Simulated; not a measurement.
# Slab bands of Au(111)-(√3×√3)R30°-Bi surface alloy, part 2 of 3

Aim: the slab bands of Au(111)-(√3×√3)R30°-Bi surface alloy, with their weight on the outer layers.

Plane-wave DFT, PBE, built-in PAW (the session's first sound run).

So far, work function, upper face (eV): step 2 (relaxing the slab) 4.08.

## Step 3: Bands and layer weights

Projections on the atoms tell how each level spreads over the atomic layers. In a slab this thin or layered, weight on the outer layers doesn't make a level a surface state.

Input file input.yaml:

```yaml
crystal:
  lattice:
    - [4.9969590753, 0.0, 0.0]
    - [2.4984795376, 4.3274935009, 0.0]
    - [0.0, 0.0, 28.0223563932]
  atoms:
    - { symbol: Au, position: [1.7e-09, 0.3333333317, 0.3211721339] }
    - { symbol: Au, position: [0.3333333317, 0.6666666667, 0.3211721339] }
    - { symbol: Au, position: [0.6666666667, 1.7e-09, 0.3211721339] }
    - { symbol: Au, position: [0.0, 0.0, 0.4052331981] }
    - { symbol: Au, position: [0.3333333333, 0.3333333333, 0.4052331981] }
    - { symbol: Au, position: [0.6666666667, 0.6666666667, 0.4052331981] }
    - { symbol: Au, position: [-0.0001695289, 0.6666666667, 0.4925685194] }
    - { symbol: Au, position: [0.3335028622, -0.0001695289, 0.4925685194] }
    - { symbol: Au, position: [0.6666666667, 0.3335028622, 0.4925685194] }
    - { symbol: Au, position: [-0.0042527574, 0.3375860907, 0.5803739219] }
    - { symbol: Au, position: [0.3375860907, 0.6666666667, 0.5803739219] }
    - { symbol: Au, position: [0.6666666667, -0.0042527574, 0.5803739219] }
    - { symbol: Au, position: [0.0, 0.0, 0.6678364703] }
    - { symbol: Au, position: [0.3333333333, 0.3333333333, 0.6678364703] }
    - { symbol: Bi, position: [0.6666666667, 0.6666666667, 0.6992784782] }
kpoints:
  mp_grid: { grid: [12, 12, 1] }
  band_path:
    path: [[0, 0, 0], [0.5, 0, 0], [0.66666667, 0.33333333, 0], [0, 0, 0]]
    npoints: 24
hamiltonian:
  xc: pbe
scf:
  occupations: { method: fermi_dirac, width: 0.05 }
  convergence: { dr2_threshold: 1.0e-09 }
efield:
  axis: 3
  dipole_correction: true
  ramp_position: 0.97
  ramp_width: 0.06
output:
  fatbands: true
  dos: { projected: true, e_range: [-8, 5] }
  write_potential: true
  write_density: true
  volumetric_format: npy
  elf: true
```

Run with:

```sh
dft run input.yaml --threads 4 --pin off --max-ram 12288MiB --backend cpu --events-out ev --progress --plain --runs-dir out
```

Numbers of over 12 decimals in the logs are rounded to 6 here.

Output:

```text
[...]
Crystal: 15 atoms, lattice volume = 605.964 Å³
Basis set: ecut = 420 eV, 11883 PW (Γ)
Bands: 169, of which v1, the nominal top of the filled ones, is band 141 counted from 1 (140 counted from 0)
Symmetry: 6 space group operations
[...]
k-points: 19 of 144 (time reversal used)
[...]
SCF iter   1: F=—  HF=-196485.678426 eV  |F-HF|=—  |Δ(HF+E_count)|=         —  Δρ=3.52e-3  dr2=1.71e0  ethr=1.77e-3  p=0.085 e·Å  D=2.54e-2 V/Å  ΔV_dip=-0.71 eV  dr2_dipole=4.61e-3  V_vac-E_F(+/−)=3.94/4.65 eV  ⟨swp⟩=7.1  Hψ=12885  notcnv=0  defer=189
[...]
SCF iter  10: F=-196485.610499 eV  HF=-196485.610499 eV  |F-HF|=3.78e-10  |Δ(HF+E_count)|=   4.22e-9  Δρ=2.35e-7  dr2=7.87e-10  ethr=1.00e-12  p=0.126 e·Å  D=3.77e-2 V/Å  ΔV_dip=-1.06 eV  dr2_dipole=4.27e-11  V_vac-E_F(+/−)=4.09/5.14 eV  ⟨swp⟩=16.7  Hψ=15134  notcnv=0
SCF 1 converged in 10 iterations: F = -196485.610499 eV  dr2 = 7.87e-10
[...]
NSCF: frozen V_eff on 73 k-points
efield: sawtooth ramp at fractional position 0.9700 (kept from the solve that this one continues, or follows in the run), width 0.0600; the density the first Hamiltonian is built on has a dipole p = 0.126 e·Å; the dipole correction subtracts the counter field D = 3.77e-2 V/Å, which shifts the + side's vacuum level by -1.06 eV against the − side's; the planar-averaged density in the ramp window peaks in size at 1.4e-5 e/Å³
[...]
SCF converged after 10 iterations
Free energy (F): -196485.610499 eV
[...]
Internal energy: -196485.559284 eV  (E = F + TS)
E sigma→0 (E₀):  -196485.584892 eV
Entropy (-TS):   -0.051215 eV (-3.414 meV/atom)
Fermi energy:    6.111601 eV
Dipole field:    D = 0.037676 V/Å  (p = 0.126169 e·Å, saw-weighted, corrected)
Work function:   Φ+ = 4.0872 eV   Φ− = 5.1430 eV
[...]
--- Band table (eV; the first three rows and the last of 19) ---
  k-point 0: bands = [... 137 lower, 5.8753, 7.3897, 7.6438, 7.6438, 8.6795, 8.6795, 8.8914, 9.0597, ... 24 higher]
  k-point 1: bands = [... 137 lower, 5.9477, 7.1885, 7.3131, 7.5427, 8.0852, 8.4179, 8.6186, 8.7352, ... 24 higher]
  k-point 2: bands = [... 137 lower, 6.1845, 6.7210, 6.8009, 7.0799, 7.4504, 7.9639, 8.2096, 8.3283, ... 24 higher]
  k-point 18: bands = [... 137 lower, 4.1655, 4.1835, 4.1835, 4.9916, 5.5939, 5.5939, 6.1550, 7.4114, ... 24 higher]
```

Elapsed: 9.2 min, on 4 threads of Arm Neoverse V1, shared host; peak memory 5.1 GiB; 37 min of CPU time.

Reading the cycles: dr2 is the Hartree energy of the density residual (eV), the measure of convergence; HF is the Harris–Foulkes estimate of the energy, which meets the free energy F at convergence.

Numbers from this step:

| Quantity | Value |
| --- | --- |
| energy at zero smearing | -196485.5849 eV |
| work function, upper face | 4.087 eV |
| work function, lower face | 5.143 eV |
| dipole along the normal | 0.1262 e·Å |
| step between the vacuum levels | -1.056 eV |

The density of states has structure finer than the step of the table below, so its rows give means over 0.5 eV, whole bins alone (the curve runs from -8 to 2 eV). Peaks (eV: height): -4.25: 45.1, -4.19: 58.4, -4.12: 47.5, -4.06: 49.3, -3.96: 46.5, -3.54: 42.7, -2.53: 47.9.

The density of states by energy, zero at the Fermi level; means over each step:

```
energy (eV)  density of states (states/eV a cell)
       -7.5                                  2.32
       -7.0                                  5.09
       -6.5                                  14.3
       -6.0                                  25.3
       -5.5                                  22.5
       -5.0                                  28.6
       -4.5                                  32.6
       -4.0                                  36.8
       -3.5                                  29.5
       -3.0                                  30.7
       -2.5                                  32.9
       -2.0                                  29.9
       -1.5                                  7.77
       -1.0                                  5.33
       -0.5                                  4.85
        0.0                                  5.10
        0.5                                  4.75
        1.0                                  5.30
        1.5                                  4.95
```

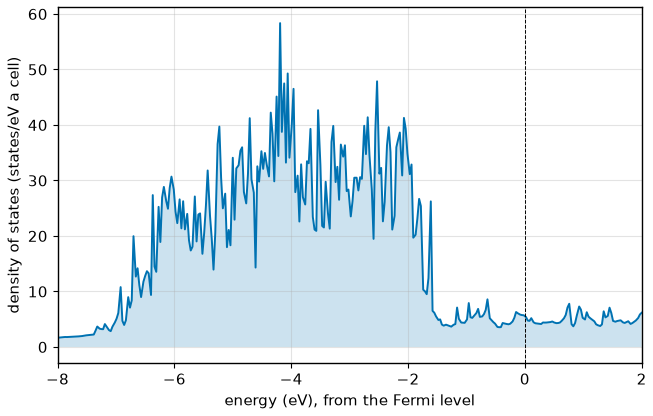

Density of states, plotted against energy.

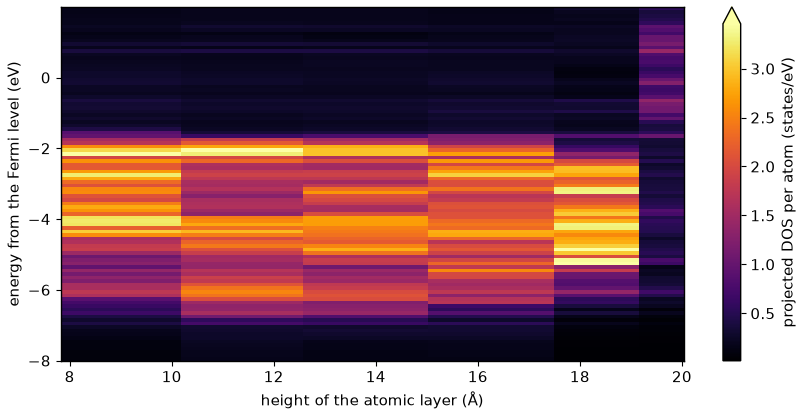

Projected DOS per atom over height of the atomic layer and energy from the Fermi level. Layers: Au3 Au3 Au3 Au3 Au2 Bi from below.

Shares of the projected weight; 6 atomic layers. The electronic bands at the labelled points (eV, zero at the Fermi level):

| point | band 138 | band 139 | band 140 | band 141 | band 142 | band 143 | band 144 | band 145 |
| --- | --- | --- | --- | --- | --- | --- | --- | --- |
| Γ | -0.24 | 1.28 | 1.53 | 1.53 | 2.57 | 2.57 | 2.78 | 2.95 |
| M | -1.46 | -1.16 | -0.90 | -0.32 | 0.07 | 0.66 | 0.79 | 1.07 |
| K | -1.95 | -1.93 | -1.93 | -1.12 | -0.52 | -0.52 | 0.04 | 1.30 |
| Γ | -0.24 | 1.28 | 1.53 | 1.53 | 2.57 | 2.57 | 2.78 | 2.95 |

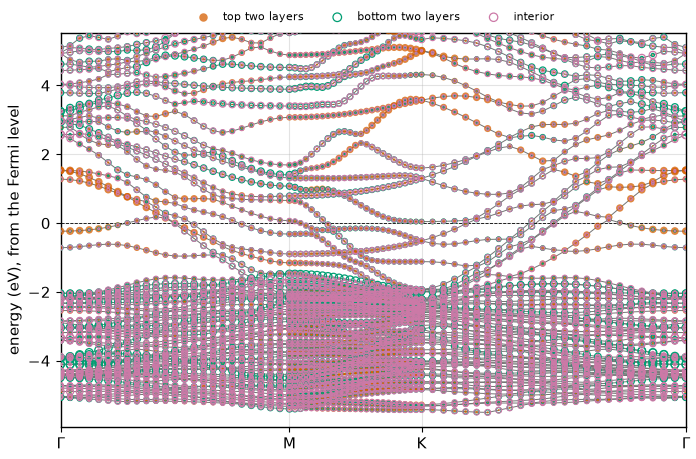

Electronic bands along the path; dots are coloured as in the legend, and their area grows with the weight.

Surface states, by row:

```
point  level (eV from the Fermi level)  share on the top two layers  share on the bottom two layers
    Γ                          -0.2363                        0.922                         0.05226
    Γ                            1.532                       0.9692                         7.59e-5
    Γ                            1.532                       0.9692                         7.69e-5
    M                           -1.486                      6.60e-5                          0.9911
```

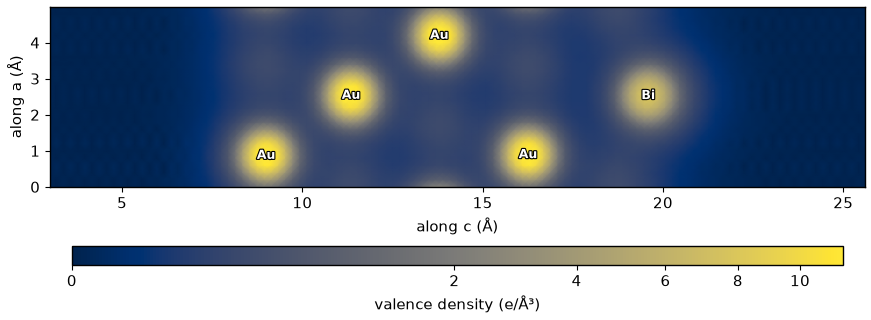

Valence density in the ca plane at fractional y = 0.667, with atoms of Au and Bi within 0.2 Å of it. It is the smooth field of the valence electrons, not physical close to the nuclei. The map starts off the cell's origin, so that atoms lie inside it. The colour scale is stretched toward low values. The far vacuum is left out of the map.

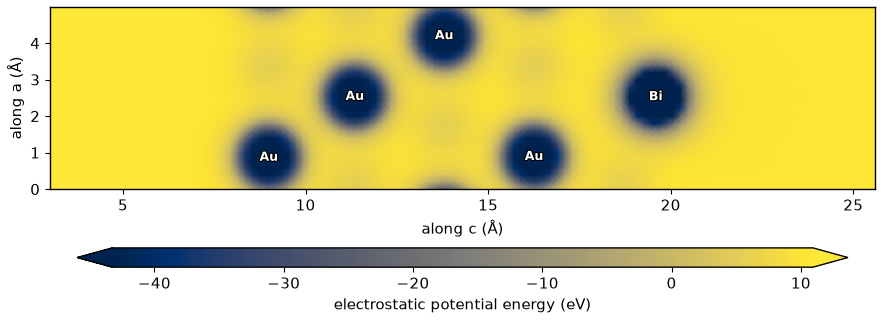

Electrostatic potential energy in the ca plane at fractional y = 0.667, with atoms of Au and Bi within 0.2 Å of it. With pseudopotentials it is smooth inside the atoms' cores, unlike the true potential. The map starts off the cell's origin, so that atoms lie inside it. The far vacuum is left out of the map.

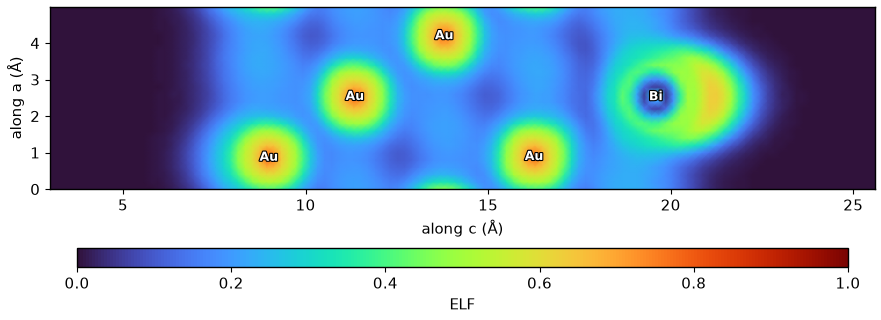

ELF in the ca plane at fractional y = 0.667, with atoms of Au and Bi within 0.2 Å of it. It is the smooth field of the valence electrons, not physical close to the nuclei. The map starts off the cell's origin, so that atoms lie inside it. The far vacuum is left out of the map.

The work function of the upper face is 4.09 eV.

## Step 4: With spin-orbit coupling

This step: plane-wave DFT, PBE, fully relativistic PAW with spin-orbit coupling.

Heavy atoms split their bands by spin-orbit coupling, so the bands are run again with fully relativistic files.

Edit input.yaml of step 3 so:

```diff
@@ -21,12 +21,11 @@
     - { symbol: Bi, position: [0.6666666667, 0.6666666667, 0.6992784782] }
-kpoints:
-  mp_grid: { grid: [12, 12, 1] }
-  band_path:
-    path: [[0, 0, 0], [0.5, 0, 0], [0.66666667, 0.33333333, 0], [0, 0, 0]]
-    npoints: 24
 hamiltonian:
   xc: pbe
+  pseudopotentials: { kind: paw_fr }
+magnetization:
+  noncollinear: true
+  spin_orbit: true
 scf:
   occupations: { method: fermi_dirac, width: 0.05 }
-  convergence: { dr2_threshold: 1.0e-09 }
+  convergence: { dr2_threshold: 1.0e-08 }
 efield:
@@ -38,3 +37,2 @@
   fatbands: true
-  dos: { projected: true, e_range: [-8, 5] }
   write_potential: true
@@ -42,2 +40,6 @@
   volumetric_format: npy
-  elf: true
+kpoints:
+  mp_grid: { grid: [12, 12, 1] }
+  band_path:
+    path: [[0, 0, 0], [0.5, 0, 0], [0.66666667, 0.33333333, 0], [0, 0, 0]]
+    npoints: 14
```

Output:

```text
[...]
non-collinear run that drives no moment, with spin-orbit: no starting moment large enough to seed its density (crystal.atoms[].spin), no starting occupations that ask for one, no magnetisation constraint and no magnetic field, so the semilocal B_xc is pinned to zero
Crystal: 15 atoms, lattice volume = 605.964 Å³
Basis set: ecut = 420 eV, 11883 PW (Γ)
Bands: 338, of which v1, the nominal top of the filled ones, is band 281 counted from 1 (280 counted from 0)
Symmetry: 6 space group operations + 6 with time reversal
[...]
k-points: 19 of 144 (time reversal used)
Projection manifold: j_resolved (fully-relativistic pseudo-atomic orbitals)
[...]
SCF iter   1: F=—  HF=-197055.922599 eV  |F-HF|=—  |Δ(HF+E_count)|=         —  Δρ=4.41e-2  dr2=1.60e1  dr2_m=0.00e0 (ungated)  ethr=3.10e-3  |M|=0.00e0 ∫|m|=0.00e0 μB  |m|>n=0.0e0 m-floor=0.0e0 τ_xc=0.0e0  β_m=1.00  p=-0.000 e·Å  D=-3.36e-6 V/Å  ΔV_dip=0.00 eV  dr2_dipole=2.85e-1  V_vac-E_F(+/−)=4.18/4.18 eV  ⟨swp⟩=8.1  Hψ=30618  notcnv=0  defer=679
[...]
spin=Noncollinear: LDOS preconditioning applied to the charge; magnetization (m_x, m_y, m_z) channels mix plain (no charge-response kernel on spin).
SCF iter   2: F=—  HF=-197055.687632 eV  |F-HF|=—  |Δ(HF+E_count)|=   2.35e-1  Δρ=4.48e-2  dr2=1.19e1  dr2_m=0.00e0 (ungated)  ethr=3.10e-3  |M|=0.00e0 ∫|m|=0.00e0 μB  |m|>n=0.0e0 m-floor=0.0e0 τ_xc=0.0e0  β_m=0.77  p=0.079 e·Å  D=2.37e-2 V/Å  ΔV_dip=-0.66 eV  dr2_dipole=4.49e-1  V_vac-E_F(+/−)=4.53/5.19 eV  ⟨swp⟩=3.5  Hψ=15706  notcnv=0  defer=823
[...]
SCF iter  11: F=-197052.060691 eV  HF=-197052.060691 eV  |F-HF|=5.30e-9  |Δ(HF+E_count)|=   4.16e-9  Δρ=8.08e-7  dr2=8.91e-9  dr2_m=0.00e0 (ungated)  ethr=3.56e-12  |M|=0.00e0 ∫|m|=0.00e0 μB  |m|>n=0.0e0 m-floor=0.0e0 τ_xc=0.0e0  p=0.126 e·Å  D=3.75e-2 V/Å  ΔV_dip=-1.05 eV  dr2_dipole=2.00e-9  V_vac-E_F(+/−)=4.14/5.20 eV  ⟨swp⟩=19.1  Hψ=31244  notcnv=0
SCF 1 converged in 11 iterations: F = -197052.060691 eV  dr2 = 8.91e-9
[...]
WARN: The input density's exchange-correlation potential varies sharply where the density is thin. Do not read a vacuum level from v_tot or v_xc, or from such a field of the output density. On a cell that repeats whose density bears no net charge and no dipole along the vacuum's axis use v_es (v_loc + v_h of the components); under efield.dipole_correction with no amplitude use v_es + v_field, which holds any external [...]
SCF converged after 11 iterations
the last check of whether an eigenvalue changes by more than its tolerance under the output density was not made (no_room)
Magnetization: |M| = 0.0000 μB,  M = (+0.0000, +0.0000, +0.0000) μB
Absolute magnetization: 0.0000 μB (∫|m|)
  site 0: m = (+0.0000, +0.0000, +0.0000) μB, |m| = 0.0000 μB  (R = 1.19 Å)
  site 1: m = (+0.0000, +0.0000, +0.0000) μB, |m| = 0.0000 μB  (R = 1.19 Å)
  site 2: m = (+0.0000, +0.0000, +0.0000) μB, |m| = 0.0000 μB  (R = 1.19 Å)
  site 3: m = (+0.0000, +0.0000, +0.0000) μB, |m| = 0.0000 μB  (R = 1.19 Å)
  site 4: m = (+0.0000, +0.0000, +0.0000) μB, |m| = 0.0000 μB  (R = 1.19 Å)
  site 5: m = (+0.0000, +0.0000, +0.0000) μB, |m| = 0.0000 μB  (R = 1.19 Å)
  site 6: m = (+0.0000, +0.0000, +0.0000) μB, |m| = 0.0000 μB  (R = 1.19 Å)
  site 7: m = (+0.0000, +0.0000, +0.0000) μB, |m| = 0.0000 μB  (R = 1.19 Å)
  site 8: m = (+0.0000, +0.0000, +0.0000) μB, |m| = 0.0000 μB  (R = 1.19 Å)
  site 9: m = (+0.0000, +0.0000, +0.0000) μB, |m| = 0.0000 μB  (R = 1.17 Å)
  site 10: m = (+0.0000, +0.0000, +0.0000) μB, |m| = 0.0000 μB  (R = 1.17 Å)
  site 11: m = (+0.0000, +0.0000, +0.0000) μB, |m| = 0.0000 μB  (R = 1.17 Å)
  site 12: m = (+0.0000, +0.0000, +0.0000) μB, |m| = 0.0000 μB  (R = 1.19 Å)
  site 13: m = (+0.0000, +0.0000, +0.0000) μB, |m| = 0.0000 μB  (R = 1.19 Å)
  site 14: m = (+0.0000, +0.0000, +0.0000) μB, |m| = 0.0000 μB  (R = 1.24 Å)
Free energy (F): -197052.060691 eV
[...]
Internal energy: -197052.007100 eV  (E = F + TS)
E sigma→0 (E₀):  -197052.033896 eV
Entropy (-TS):   -0.053590 eV (-3.573 meV/atom)
Fermi energy:    6.093527 eV
Dipole field:    D = 0.037508 V/Å  (p = 0.125607 e·Å, saw-weighted, corrected)
Work function:   Φ+ = 4.1436 eV   Φ− = 5.1947 eV
[...]
--- Band table (eV; the first three rows and the last of 19) ---
  k-point 0: bands = [... 277 lower, 6.8490, 7.9283, 7.9283, 8.0853, 8.0853, 8.4679, 8.4679, 8.7528, ... 53 higher]
  k-point 1: bands = [... 277 lower, 6.9799, 7.4748, 7.5667, 7.7279, 7.8141, 8.0727, 8.0865, 8.4290, ... 53 higher]
  k-point 2: bands = [... 277 lower, 6.6765, 6.8855, 6.9410, 7.0668, 7.1612, 7.4788, 7.6388, 7.9006, ... 53 higher]
  k-point 18: bands = [... 277 lower, 4.4637, 4.4637, 4.5153, 5.0752, 5.0752, 5.5695, 5.5943, 5.5943, ... 53 higher]
```

It took 65 min on 4 threads; peak memory 11 GiB.

This step gave:

```yaml
energy_at_zero_smearing: -197052.0339 eV
work_function_upper_face: 4.144 eV
work_function_lower_face: 5.195 eV
dipole_along_the_normal: 0.1256 e·Å
step_between_the_vacuum_levels: -1.051 eV
```

Shares of the projected weight; 6 atomic layers. Electronic bands along the path, in eV, zero at the Fermi level:

```csv
point,band 279,band 280,band 281,band 282,band 283,band 284,band 285,band 286
Γ,1.83,1.83,1.99,1.99,2.37,2.37,2.66,2.66
M,-0.79,-0.79,-0.26,-0.26,0.02,0.02,0.63,0.63
K,-1.63,-1.58,-1.02,-1.02,-0.52,-0.50,-0.50,-0.40
Γ,1.83,1.83,1.99,1.99,2.37,2.37,2.66,2.66
```

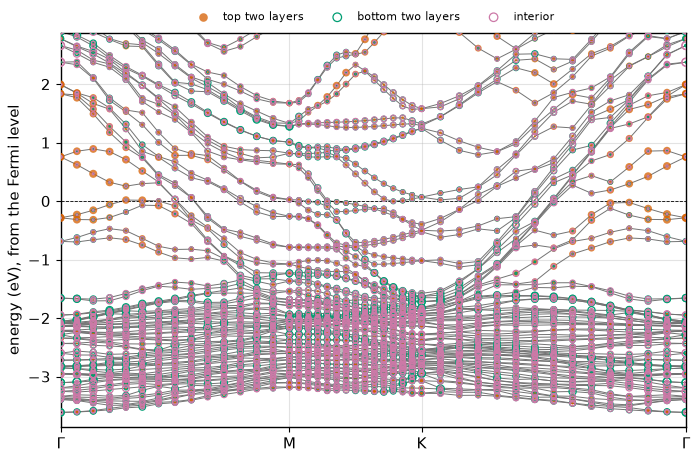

Electronic bands along the path; dots are coloured as in the legend, and their area grows with the weight.

Surface states, by row:

```
point  level (eV from the Fermi level)  share on the top two layers  share on the bottom two layers
    Γ                           -2.832                      0.03281                           0.944
    Γ                           -2.832                      0.03281                           0.944
    Γ                           -2.284                       0.1011                          0.8002
    Γ                           -2.284                       0.1011                          0.8002
    Γ                          -0.2861                       0.9396                         0.03438
    Γ                          -0.2861                       0.9396                         0.03438
    Γ                            1.992                       0.9065                         6.10e-4
    Γ                            1.992                       0.9065                         6.10e-4
```

The work function of the upper face is 4.14 eV.

(Part 2 of 3 ends here.)

[Logs are printed without paths, hosts, clocks, repeated set-up lines and the standing remarks that a program may print on its own settings, such as how far it seeks lower states.]

[Hosts, paths, dates, database ids (printed as entryN), source tags and the programs' standing remarks are cut or masked in the printed files.]

[Maps of the electrostatic potential energy from the program leave out the sawtooth potential of an applied field or a dipole correction, so their vacuum need not be flat; planar profiles and work functions include it.]
